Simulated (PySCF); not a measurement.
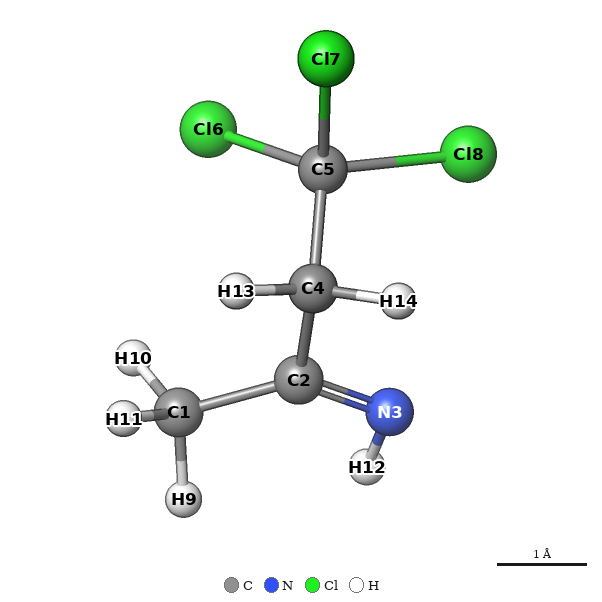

The atoms are numbered. Geometry: a frame of a GFN2-xTB molecular-dynamics simulation, not a minimum.

> What is the geometry at N3?

N3 has 2 neighbours (C2 at 1.26, H12 at 1.05 Å); the arrangement is bent.

> What is the geometry at C2?

C2 has 3 neighbours (C1 at 1.45, N3 at 1.26, C4 at 1.48 Å); the arrangement is trigonal planar.

> What is the geometry at C5?

C5 has 4 neighbours (C4 at 1.43, Cl6 at 1.85, Cl7 at 1.87, Cl8 at 1.86 Å); the arrangement is tetrahedral.

> What is the geometry at C1?

C1 has 4 neighbours (C2 at 1.45, H9 at 1.09, H10 at 1.07, H11 at 1.11 Å); the arrangement is tetrahedral.

> What is the dihedral angle C2–C4–C5–Cl6?

49° in size, that is gauche.

The PBE0/pcSseg-1 NMR shielding run behind this (14 atoms in its input) took 20 s of wall time on one thread of Intel Xeon 6975P-C, with a peak memory of 0.85 GiB. The host was shared with other jobs.
